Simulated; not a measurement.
**CH$_{6}$O$_{2}$Si$_{2}$: molecular dynamics (part 1 of 5)**

CH$_{6}$O$_{2}$Si$_{2}$, SMILES C1O[SiH2]O[SiH2]1, computed with RKS PBE0/STO-3G.

One setting was made poor on purpose. It belongs to a series of runs on one base structure; here: dynamics from the start. Figures and captions count atoms from 1; the log counts them from 0 in places.

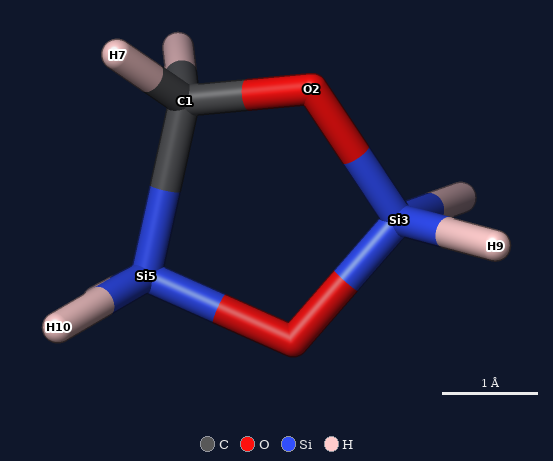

The structure as given in the input (stick view, seen on its broad side; atoms are numbered from 1 in the order of the input).

The input
```yaml
crystal:
  periodic: [false, false, false]
  atoms:
    - { symbol: C, position_ang: [0.603487, 1.080664, 0.167241] }
    - { symbol: O, position_ang: [-0.82923, 1.147801, 0.473313] }
    - { symbol: Si, position_ang: [-1.427356, -0.472102, 0.534202] }
    - { symbol: O, position_ang: [-0.500795, -1.353721, -0.590662] }
    - { symbol: Si, position_ang: [0.968618, -0.512858, -0.8142] }
    - { symbol: H, position_ang: [1.204996, 1.110657, 1.099422] }
    - { symbol: H, position_ang: [0.865417, 1.990858, -0.402013] }
    - { symbol: H, position_ang: [-1.279706, -1.041005, 1.865177] }
    - { symbol: H, position_ang: [-2.829569, -0.464569, 0.179932] }
    - { symbol: H, position_ang: [1.201976, -0.289282, -2.225053] }
    - { symbol: H, position_ang: [2.087462, -1.253644, -0.266758] }
basis:
  gaussian: { orbitals: STO-3G }
hamiltonian:
  xc: pbe0
md:
  timestep: 2.5
  n_steps: 120
  ensemble: nve
  temperature: 400.0
  initial_velocities: maxwell_boltzmann
  seed: 283454
scf:
  lower_state_search: "off"
```

Hardware: 1 thread of Arm Neoverse V2, 24 GiB of memory available, shared host.

Launched with:
```bash
dft run input.yaml --threads 1 --pin off --max-ram 2048MiB --backend cpu --events-out ev --progress --plain --runs-dir out
```

The program's output
```
Engine: dft, aarch64-unknown-linux-gnu
Functional definition: PBE0
  parameter a = 0.25
  parameter kappa = 0.804
  parameter beta = 0.06672455060314922
  exchange = (1 - a)*pbe_x(kappa = kappa, mu = beta*pi^2/3) + a*exact_x
  correlation = pbe_c(beta = beta)
these checks for a lower state are left out or cut short: stability, starts, cluster_reference, orbital_swaps, neighbouring_geometries, increment
545 factors; integrals over basis functions are off by at most 9.0e-6 eV
mean field evaluation 1: about -20718.3081 eV, gradient 3.3e1 eV
mean field evaluation 2: about -20717.0518 eV, gradient 4.2e1 eV
mean field evaluation 4: about -20722.0395 eV, gradient 1.5e0 eV
mean field evaluation 8: about -20722.0269 eV, gradient 1.9e-2 eV
mean field -20722.02687702 eV, -761.5204418362 hartree, gradient 2.4e-6 eV, S^2 0.000000; 0 other end points of the search recorded, 0 dependent functions left out
the calculation of the forces begins
reference -20722.02689355 eV, -761.5204424438 hartree; 28, 28 occupied and 11, 11 virtual orbitals, 545 factors
md step     0: t =     0.00 fs  T =   400.0 K  F+E_penalty+E_count = -20722.02687702 eV  E_kin = 0.465336 eV  conserved = -20721.56154103 eV  (13 SCF iters)
these checks for a lower state are left out or cut short: stability, starts, cluster_reference, orbital_swaps, neighbouring_geometries, increment
545 factors; integrals over basis functions are off by at most 8.0e-6 eV
mean field evaluation 16: about -20721.8813 eV, gradient 2.6e0 eV
mean field -20721.89258909 eV, -761.5155068458 hartree, gradient 2.5e-6 eV, S^2 0.000000; 0 other end points of the search recorded, 0 dependent functions left out
the calculation of the forces begins
reference -20721.89260578 eV, -761.5155074592 hartree; 28, 28 occupied and 11, 11 virtual orbitals, 545 factors
md step     1: t =     2.50 fs  T =   306.8 K  F+E_penalty+E_count = -20721.89258909 eV  E_kin = 0.356916 eV  conserved = -20721.53567309 eV  (18 SCF iters)
[... from here on the SCF iterations and repeated set-up lines of each step are left out, up to the last step ...]
md step     2: t =     5.00 fs  T =   197.2 K  F+E_penalty+E_count = -20721.76737724 eV  E_kin = 0.229376 eV  conserved = -20721.53800160 eV  (18 SCF iters)
md step     3: t =     7.50 fs  T =   115.5 K  F+E_penalty+E_count = -20721.67284339 eV  E_kin = 0.134336 eV  conserved = -20721.53850754 eV  (19 SCF iters)
md step     4: t =    10.00 fs  T =    83.6 K  F+E_penalty+E_count = -20721.62341441 eV  E_kin = 0.097271 eV  conserved = -20721.52614311 eV  (18 SCF iters)
md step     5: t =    12.50 fs  T =   130.8 K  F+E_penalty+E_count = -20721.70115840 eV  E_kin = 0.152113 eV  conserved = -20721.54904586 eV  (19 SCF iters)
md step     6: t =    15.00 fs  T =   138.9 K  F+E_penalty+E_count = -20721.68912819 eV  E_kin = 0.161538 eV  conserved = -20721.52759055 eV  (18 SCF iters)
md step     7: t =    17.50 fs  T =   203.9 K  F+E_penalty+E_count = -20721.78225769 eV  E_kin = 0.237158 eV  conserved = -20721.54509994 eV  (18 SCF iters)
md step     8: t =    20.00 fs  T =   239.7 K  F+E_penalty+E_count = -20721.81671939 eV  E_kin = 0.278844 eV  conserved = -20721.53787551 eV  (19 SCF iters)
md step     9: t =    22.50 fs  T =   257.6 K  F+E_penalty+E_count = -20721.84069411 eV  E_kin = 0.299651 eV  conserved = -20721.54104361 eV  (18 SCF iters)
md step    10: t =    25.00 fs  T =   236.9 K  F+E_penalty+E_count = -20721.82045908 eV  E_kin = 0.275604 eV  conserved = -20721.54485515 eV  (18 SCF iters)
md step    11: t =    27.50 fs  T =   186.9 K  F+E_penalty+E_count = -20721.74592938 eV  E_kin = 0.217462 eV  conserved = -20721.52846778 eV  (18 SCF iters)
md step    12: t =    30.00 fs  T =   193.3 K  F+E_penalty+E_count = -20721.77164469 eV  E_kin = 0.224885 eV  conserved = -20721.54675955 eV  (18 SCF iters)
md step    13: t =    32.50 fs  T =   183.3 K  F+E_penalty+E_count = -20721.74190869 eV  E_kin = 0.213213 eV  conserved = -20721.52869560 eV  (18 SCF iters)
md step    14: t =    35.00 fs  T =   218.1 K  F+E_penalty+E_count = -20721.80056000 eV  E_kin = 0.253691 eV  conserved = -20721.54686939 eV  (18 SCF iters)
md step    15: t =    37.50 fs  T =   201.8 K  F+E_penalty+E_count = -20721.77409492 eV  E_kin = 0.234757 eV  conserved = -20721.53933755 eV  (18 SCF iters)
md step    16: t =    40.00 fs  T =   188.4 K  F+E_penalty+E_count = -20721.74992185 eV  E_kin = 0.219156 eV  conserved = -20721.53076569 eV  (18 SCF iters)
md step    17: t =    42.50 fs  T =   218.9 K  F+E_penalty+E_count = -20721.79946154 eV  E_kin = 0.254633 eV  conserved = -20721.54482865 eV  (18 SCF iters)
md step    18: t =    45.00 fs  T =   240.5 K  F+E_penalty+E_count = -20721.81232213 eV  E_kin = 0.279779 eV  conserved = -20721.53254345 eV  (18 SCF iters)
md step    19: t =    47.50 fs  T =   261.2 K  F+E_penalty+E_count = -20721.85400918 eV  E_kin = 0.303913 eV  conserved = -20721.55009648 eV  (18 SCF iters)
md step    20: t =    50.00 fs  T =   187.4 K  F+E_penalty+E_count = -20721.75309181 eV  E_kin = 0.218009 eV  conserved = -20721.53508264 eV  (18 SCF iters)
md step    21: t =    52.50 fs  T =   137.0 K  F+E_penalty+E_count = -20721.69602803 eV  E_kin = 0.159389 eV  conserved = -20721.53663903 eV  (18 SCF iters)
md step    22: t =    55.00 fs  T =   107.6 K  F+E_penalty+E_count = -20721.66203827 eV  E_kin = 0.125226 eV  conserved = -20721.53681266 eV  (19 SCF iters)
md step    23: t =    57.50 fs  T =   129.0 K  F+E_penalty+E_count = -20721.68491144 eV  E_kin = 0.150113 eV  conserved = -20721.53479877 eV  (18 SCF iters)
md step    24: t =    60.00 fs  T =   179.0 K  F+E_penalty+E_count = -20721.75094392 eV  E_kin = 0.208263 eV  conserved = -20721.54268047 eV  (18 SCF iters)
md step    25: t =    62.50 fs  T =   210.3 K  F+E_penalty+E_count = -20721.77706572 eV  E_kin = 0.244601 eV  conserved = -20721.53246496 eV  (18 SCF iters)
md step    26: t =    65.00 fs  T =   280.3 K  F+E_penalty+E_count = -20721.87064978 eV  E_kin = 0.326046 eV  conserved = -20721.54460410 eV  (18 SCF iters)
md step    27: t =    67.50 fs  T =   284.9 K  F+E_penalty+E_count = -20721.86946702 eV  E_kin = 0.331479 eV  conserved = -20721.53798840 eV  (19 SCF iters)
md step    28: t =    70.00 fs  T =   262.8 K  F+E_penalty+E_count = -20721.84989231 eV  E_kin = 0.305773 eV  conserved = -20721.54411953 eV  (19 SCF iters)
md step    29: t =    72.50 fs  T =   191.6 K  F+E_penalty+E_count = -20721.76004224 eV  E_kin = 0.222950 eV  conserved = -20721.53709194 eV  (18 SCF iters)
md step    30: t =    75.00 fs  T =   138.5 K  F+E_penalty+E_count = -20721.69550446 eV  E_kin = 0.161140 eV  conserved = -20721.53436404 eV  (19 SCF iters)
md step    31: t =    77.50 fs  T =   142.4 K  F+E_penalty+E_count = -20721.70510475 eV  E_kin = 0.165647 eV  conserved = -20721.53945788 eV  (18 SCF iters)
md step    32: t =    80.00 fs  T =   168.3 K  F+E_penalty+E_count = -20721.72997512 eV  E_kin = 0.195754 eV  conserved = -20721.53422131 eV  (19 SCF iters)
md step    33: t =    82.50 fs  T =   224.1 K  F+E_penalty+E_count = -20721.80643229 eV  E_kin = 0.260728 eV  conserved = -20721.54570471 eV  (18 SCF iters)
md step    34: t =    85.00 fs  T =   216.8 K  F+E_penalty+E_count = -20721.78637871 eV  E_kin = 0.252168 eV  conserved = -20721.53421035 eV  (18 SCF iters)
md step    35: t =    87.50 fs  T =   226.5 K  F+E_penalty+E_count = -20721.80511755 eV  E_kin = 0.263447 eV  conserved = -20721.54167015 eV  (18 SCF iters)
md step    36: t =    90.00 fs  T =   213.6 K  F+E_penalty+E_count = -20721.78365135 eV  E_kin = 0.248467 eV  conserved = -20721.53518440 eV  (19 SCF iters)
md step    37: t =    92.50 fs  T =   202.8 K  F+E_penalty+E_count = -20721.77584008 eV  E_kin = 0.235882 eV  conserved = -20721.53995794 eV  (19 SCF iters)
md step    38: t =    95.00 fs  T =   189.3 K  F+E_penalty+E_count = -20721.76063438 eV  E_kin = 0.220196 eV  conserved = -20721.54043792 eV  (19 SCF iters)
md step    39: t =    97.50 fs  T =   153.7 K  F+E_penalty+E_count = -20721.71150210 eV  E_kin = 0.178776 eV  conserved = -20721.53272594 eV  (18 SCF iters)
md step    40: t =   100.00 fs  T =   173.2 K  F+E_penalty+E_count = -20721.74535984 eV  E_kin = 0.201547 eV  conserved = -20721.54381287 eV  (18 SCF iters)
md step    41: t =   102.50 fs  T =   177.4 K  F+E_penalty+E_count = -20721.73557197 eV  E_kin = 0.206380 eV  conserved = -20721.52919157 eV  (19 SCF iters)
md step    42: t =   105.00 fs  T =   223.0 K  F+E_penalty+E_count = -20721.80653353 eV  E_kin = 0.259475 eV  conserved = -20721.54705873 eV  (18 SCF iters)
md step    43: t =   107.50 fs  T =   230.1 K  F+E_penalty+E_count = -20721.80070413 eV  E_kin = 0.267737 eV  conserved = -20721.53296699 eV  (18 SCF iters)
md step    44: t =   110.00 fs  T =   237.8 K  F+E_penalty+E_count = -20721.81293487 eV  E_kin = 0.276650 eV  conserved = -20721.53628451 eV  (18 SCF iters)
md step    45: t =   112.50 fs  T =   261.1 K  F+E_penalty+E_count = -20721.84938774 eV  E_kin = 0.303796 eV  conserved = -20721.54559196 eV  (18 SCF iters)
md step    46: t =   115.00 fs  T =   230.9 K  F+E_penalty+E_count = -20721.80088234 eV  E_kin = 0.268626 eV  conserved = -20721.53225605 eV  (18 SCF iters)
md step    47: t =   117.50 fs  T =   193.5 K  F+E_penalty+E_count = -20721.77484951 eV  E_kin = 0.225054 eV  conserved = -20721.54979512 eV  (18 SCF iters)
md step    48: t =   120.00 fs  T =   108.0 K  F+E_penalty+E_count = -20721.65255404 eV  E_kin = 0.125642 eV  conserved = -20721.52691168 eV  (18 SCF iters)
md step    49: t =   122.50 fs  T =   109.2 K  F+E_penalty+E_count = -20721.66521601 eV  E_kin = 0.127048 eV  conserved = -20721.53816815 eV  (18 SCF iters)
md step    50: t =   125.00 fs  T =   160.1 K  F+E_penalty+E_count = -20721.72281281 eV  E_kin = 0.186258 eV  conserved = -20721.53655446 eV  (19 SCF iters)
md step    51: t =   127.50 fs  T =   230.0 K  F+E_penalty+E_count = -20721.80550281 eV  E_kin = 0.267567 eV  conserved = -20721.53793562 eV  (18 SCF iters)
md step    52: t =   130.00 fs  T =   272.1 K  F+E_penalty+E_count = -20721.86482482 eV  E_kin = 0.316564 eV  conserved = -20721.54826100 eV  (18 SCF iters)
md step    53: t =   132.50 fs  T =   232.4 K  F+E_penalty+E_count = -20721.79918292 eV  E_kin = 0.270379 eV  conserved = -20721.52880432 eV  (19 SCF iters)
md step    54: t =   135.00 fs  T =   224.4 K  F+E_penalty+E_count = -20721.80740279 eV  E_kin = 0.261064 eV  conserved = -20721.54633918 eV  (18 SCF iters)
md step    55: t =   137.50 fs  T =   187.9 K  F+E_penalty+E_count = -20721.74918725 eV  E_kin = 0.218635 eV  conserved = -20721.53055192 eV  (19 SCF iters)
md step    56: t =   140.00 fs  T =   193.1 K  F+E_penalty+E_count = -20721.76776095 eV  E_kin = 0.224637 eV  conserved = -20721.54312351 eV  (18 SCF iters)
md step    57: t =   142.50 fs  T =   188.6 K  F+E_penalty+E_count = -20721.75900980 eV  E_kin = 0.219423 eV  conserved = -20721.53958670 eV  (19 SCF iters)
md step    58: t =   145.00 fs  T =   183.4 K  F+E_penalty+E_count = -20721.74471478 eV  E_kin = 0.213391 eV  conserved = -20721.53132364 eV  (18 SCF iters)
md step    59: t =   147.50 fs  T =   220.1 K  F+E_penalty+E_count = -20721.80273091 eV  E_kin = 0.256107 eV  conserved = -20721.54662384 eV  (18 SCF iters)
md step    60: t =   150.00 fs  T =   224.7 K  F+E_penalty+E_count = -20721.79173362 eV  E_kin = 0.261374 eV  conserved = -20721.53035959 eV  (19 SCF iters)
md step    61: t =   152.50 fs  T =   229.6 K  F+E_penalty+E_count = -20721.81471923 eV  E_kin = 0.267095 eV  conserved = -20721.54762458 eV  (18 SCF iters)
md step    62: t =   155.00 fs  T =   171.4 K  F+E_penalty+E_count = -20721.73314610 eV  E_kin = 0.199430 eV  conserved = -20721.53371596 eV  (18 SCF iters)
md step    63: t =   157.50 fs  T =   148.7 K  F+E_penalty+E_count = -20721.70747449 eV  E_kin = 0.173023 eV  conserved = -20721.53445111 eV  (19 SCF iters)
md step    64: t =   160.00 fs  T =   158.1 K  F+E_penalty+E_count = -20721.72556841 eV  E_kin = 0.183953 eV  conserved = -20721.54161531 eV  (19 SCF iters)
md step    65: t =   162.50 fs  T =   186.1 K  F+E_penalty+E_count = -20721.75222183 eV  E_kin = 0.216515 eV  conserved = -20721.53570698 eV  (19 SCF iters)
md step    66: t =   165.00 fs  T =   218.8 K  F+E_penalty+E_count = -20721.80161675 eV  E_kin = 0.254529 eV  conserved = -20721.54708746 eV  (18 SCF iters)
md step    67: t =   167.50 fs  T =   194.6 K  F+E_penalty+E_count = -20721.75760969 eV  E_kin = 0.226389 eV  conserved = -20721.53122085 eV  (18 SCF iters)
md step    68: t =   170.00 fs  T =   223.9 K  F+E_penalty+E_count = -20721.79915054 eV  E_kin = 0.260417 eV  conserved = -20721.53873305 eV  (18 SCF iters)
md step    69: t =   172.50 fs  T =   253.0 K  F+E_penalty+E_count = -20721.83082025 eV  E_kin = 0.294302 eV  conserved = -20721.53651869 eV  (18 SCF iters)
md step    70: t =   175.00 fs  T =   285.8 K  F+E_penalty+E_count = -20721.87665469 eV  E_kin = 0.332430 eV  conserved = -20721.54422462 eV  (18 SCF iters)
md step    71: t =   177.50 fs  T =   253.5 K  F+E_penalty+E_count = -20721.83717451 eV  E_kin = 0.294910 eV  conserved = -20721.54226476 eV  (18 SCF iters)
md step    72: t =   180.00 fs  T =   182.9 K  F+E_penalty+E_count = -20721.74754190 eV  E_kin = 0.212820 eV  conserved = -20721.53472156 eV  (18 SCF iters)
md step    73: t =   182.50 fs  T =   145.6 K  F+E_penalty+E_count = -20721.70936141 eV  E_kin = 0.169392 eV  conserved = -20721.53996912 eV  (19 SCF iters)
md step    74: t =   185.00 fs  T =   121.6 K  F+E_penalty+E_count = -20721.67379108 eV  E_kin = 0.141495 eV  conserved = -20721.53229569 eV  (18 SCF iters)
md step    75: t =   187.50 fs  T =   147.4 K  F+E_penalty+E_count = -20721.71314122 eV  E_kin = 0.171482 eV  conserved = -20721.54165951 eV  (18 SCF iters)
md step    76: t =   190.00 fs  T =   152.7 K  F+E_penalty+E_count = -20721.71398156 eV  E_kin = 0.177624 eV  conserved = -20721.53635717 eV  (19 SCF iters)
md step    77: t =   192.50 fs  T =   184.4 K  F+E_penalty+E_count = -20721.75115063 eV  E_kin = 0.214542 eV  conserved = -20721.53660886 eV  (18 SCF iters)
md step    78: t =   195.00 fs  T =   221.9 K  F+E_penalty+E_count = -20721.79838038 eV  E_kin = 0.258181 eV  conserved = -20721.54019901 eV  (18 SCF iters)
md step    79: t =   197.50 fs  T =   248.5 K  F+E_penalty+E_count = -20721.82918690 eV  E_kin = 0.289048 eV  conserved = -20721.54013931 eV  (18 SCF iters)
md step    80: t =   200.00 fs  T =   255.9 K  F+E_penalty+E_count = -20721.84085400 eV  E_kin = 0.297658 eV  conserved = -20721.54319633 eV  (18 SCF iters)
md step    81: t =   202.50 fs  T =   205.2 K  F+E_penalty+E_count = -20721.77439247 eV  E_kin = 0.238728 eV  conserved = -20721.53566442 eV  (18 SCF iters)
md step    82: t =   205.00 fs  T =   192.8 K  F+E_penalty+E_count = -20721.76311013 eV  E_kin = 0.224305 eV  conserved = -20721.53880506 eV  (18 SCF iters)
md step    83: t =   207.50 fs  T =   185.2 K  F+E_penalty+E_count = -20721.74829568 eV  E_kin = 0.215468 eV  conserved = -20721.53282792 eV  (19 SCF iters)
md step    84: t =   210.00 fs  T =   211.8 K  F+E_penalty+E_count = -20721.79211069 eV  E_kin = 0.246369 eV  conserved = -20721.54574218 eV  (19 SCF iters)
md step    85: t =   212.50 fs  T =   205.6 K  F+E_penalty+E_count = -20721.77682032 eV  E_kin = 0.239240 eV  conserved = -20721.53758011 eV  (18 SCF iters)
md step    86: t =   215.00 fs  T =   185.9 K  F+E_penalty+E_count = -20721.75320511 eV  E_kin = 0.216222 eV  conserved = -20721.53698291 eV  (18 SCF iters)
md step    87: t =   217.50 fs  T =   204.5 K  F+E_penalty+E_count = -20721.77926741 eV  E_kin = 0.237888 eV  conserved = -20721.54137943 eV  (18 SCF iters)
md step    88: t =   220.00 fs  T =   215.8 K  F+E_penalty+E_count = -20721.78558159 eV  E_kin = 0.251095 eV  conserved = -20721.53448652 eV  (18 SCF iters)
md step    89: t =   222.50 fs  T =   224.5 K  F+E_penalty+E_count = -20721.80950650 eV  E_kin = 0.261167 eV  conserved = -20721.54833923 eV  (18 SCF iters)
md step    90: t =   225.00 fs  T =   171.1 K  F+E_penalty+E_count = -20721.73063926 eV  E_kin = 0.199056 eV  conserved = -20721.53158317 eV  (19 SCF iters)
md step    91: t =   227.50 fs  T =   156.0 K  F+E_penalty+E_count = -20721.72042671 eV  E_kin = 0.181526 eV  conserved = -20721.53890116 eV  (19 SCF iters)
md step    92: t =   230.00 fs  T =   162.1 K  F+E_penalty+E_count = -20721.72511674 eV  E_kin = 0.188566 eV  conserved = -20721.53655050 eV  (19 SCF iters)
md step    93: t =   232.50 fs  T =   192.2 K  F+E_penalty+E_count = -20721.76087931 eV  E_kin = 0.223597 eV  conserved = -20721.53728263 eV  (18 SCF iters)
md step    94: t =   235.00 fs  T =   227.8 K  F+E_penalty+E_count = -20721.81081101 eV  E_kin = 0.265062 eV  conserved = -20721.54574912 eV  (18 SCF iters)
md step    95: t =   237.50 fs  T =   215.2 K  F+E_penalty+E_count = -20721.78188576 eV  E_kin = 0.250380 eV  conserved = -20721.53150583 eV  (18 SCF iters)
md step    96: t =   240.00 fs  T =   249.0 K  F+E_penalty+E_count = -20721.83648755 eV  E_kin = 0.289707 eV  conserved = -20721.54678029 eV  (18 SCF iters)
md step    97: t =   242.50 fs  T =   237.9 K  F+E_penalty+E_count = -20721.81179642 eV  E_kin = 0.276729 eV  conserved = -20721.53506732 eV  (18 SCF iters)
md step    98: t =   245.00 fs  T =   217.2 K  F+E_penalty+E_count = -20721.79566223 eV  E_kin = 0.252725 eV  conserved = -20721.54293674 eV  (18 SCF iters)
md step    99: t =   247.50 fs  T =   174.8 K  F+E_penalty+E_count = -20721.74123876 eV  E_kin = 0.203410 eV  conserved = -20721.53782924 eV  (19 SCF iters)
md step   100: t =   250.00 fs  T =   134.1 K  F+E_penalty+E_count = -20721.68498370 eV  E_kin = 0.156047 eV  conserved = -20721.52893632 eV  (18 SCF iters)
md step   101: t =   252.50 fs  T =   164.2 K  F+E_penalty+E_count = -20721.73572087 eV  E_kin = 0.191054 eV  conserved = -20721.54466727 eV  (19 SCF iters)
md step   102: t =   255.00 fs  T =   191.5 K  F+E_penalty+E_count = -20721.75306560 eV  E_kin = 0.222754 eV  conserved = -20721.53031156 eV  (18 SCF iters)
md step   103: t =   257.50 fs  T =   230.6 K  F+E_penalty+E_count = -20721.81978668 eV  E_kin = 0.268208 eV  conserved = -20721.55157830 eV  (18 SCF iters)
md step   104: t =   260.00 fs  T =   196.3 K  F+E_penalty+E_count = -20721.76386074 eV  E_kin = 0.228314 eV  conserved = -20721.53554661 eV  (18 SCF iters)
md step   105: t =   262.50 fs  T =   188.3 K  F+E_penalty+E_count = -20721.75428991 eV  E_kin = 0.219092 eV  conserved = -20721.53519772 eV  (18 SCF iters)
md step   106: t =   265.00 fs  T =   207.5 K  F+E_penalty+E_count = -20721.78785817 eV  E_kin = 0.241423 eV  conserved = -20721.54643518 eV  (19 SCF iters)
md step   107: t =   267.50 fs  T =   210.6 K  F+E_penalty+E_count = -20721.77350798 eV  E_kin = 0.244966 eV  conserved = -20721.52854223 eV  (18 SCF iters)
md step   108: t =   270.00 fs  T =   239.9 K  F+E_penalty+E_count = -20721.82797174 eV  E_kin = 0.279118 eV  conserved = -20721.54885345 eV  (19 SCF iters)
md step   109: t =   272.50 fs  T =   205.8 K  F+E_penalty+E_count = -20721.77010867 eV  E_kin = 0.239454 eV  conserved = -20721.53065505 eV  (18 SCF iters)
md step   110: t =   275.00 fs  T =   216.6 K  F+E_penalty+E_count = -20721.79218563 eV  E_kin = 0.252011 eV  conserved = -20721.54017433 eV  (18 SCF iters)
md step   111: t =   277.50 fs  T =   208.8 K  F+E_penalty+E_count = -20721.78507102 eV  E_kin = 0.242887 eV  conserved = -20721.54218390 eV  (19 SCF iters)
md step   112: t =   280.00 fs  T =   184.8 K  F+E_penalty+E_count = -20721.75216593 eV  E_kin = 0.214973 eV  conserved = -20721.53719263 eV  (18 SCF iters)
md step   113: t =   282.50 fs  T =   163.7 K  F+E_penalty+E_count = -20721.73151481 eV  E_kin = 0.190487 eV  conserved = -20721.54102767 eV  (18 SCF iters)
md step   114: t =   285.00 fs  T =   153.7 K  F+E_penalty+E_count = -20721.70647233 eV  E_kin = 0.178789 eV  conserved = -20721.52768288 eV  (18 SCF iters)
md step   115: t =   287.50 fs  T =   217.5 K  F+E_penalty+E_count = -20721.79822967 eV  E_kin = 0.253035 eV  conserved = -20721.54519448 eV  (19 SCF iters)
md step   116: t =   290.00 fs  T =   237.9 K  F+E_penalty+E_count = -20721.81229948 eV  E_kin = 0.276796 eV  conserved = -20721.53550324 eV  (19 SCF iters)
```

Timing: the PBE0/STO-3G dynamics run behind this (11 atoms in its input) took 3.1 min of wall time on one thread of Arm Neoverse V2. The machine was shared, and the program was a development build.
